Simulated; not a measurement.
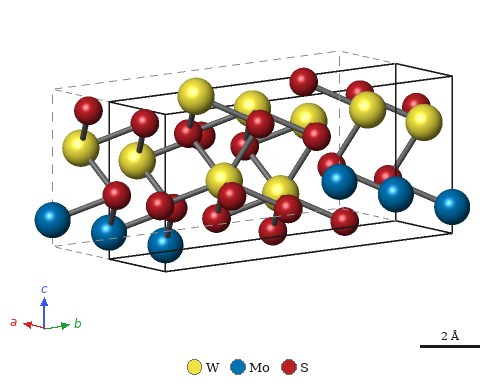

View from a general direction, drawn as a ball-and-stick model. A 2×1×1 array of cells is drawn; the conventional unit cell has the solid edges.

MoW3S8, space group Pmm2 (No. 25), a = 3.17 Å, b = 12.48 Å, c = 5.49 Å, α = 90.00°, β = 90.00°, γ = 90.00°.

Computational set-up: unnamed code, difference of finished runs, DFT, PBE with spin-orbit coupling, plane waves, PAW, a 420 eV plane-wave basis.

### Classify it as metallic or gapped, with the value.

A semiconductor at this level, with a gap of 0.91 eV.

Starting structure: a structure type filled with these elements by a generator (whether the compound takes this form wasn't checked). Earlier steps of the study, as a rule a relaxation of our own, may have changed the cell and positions, so they can lie some per cent off the listed ones. It went into a calculation with the program.
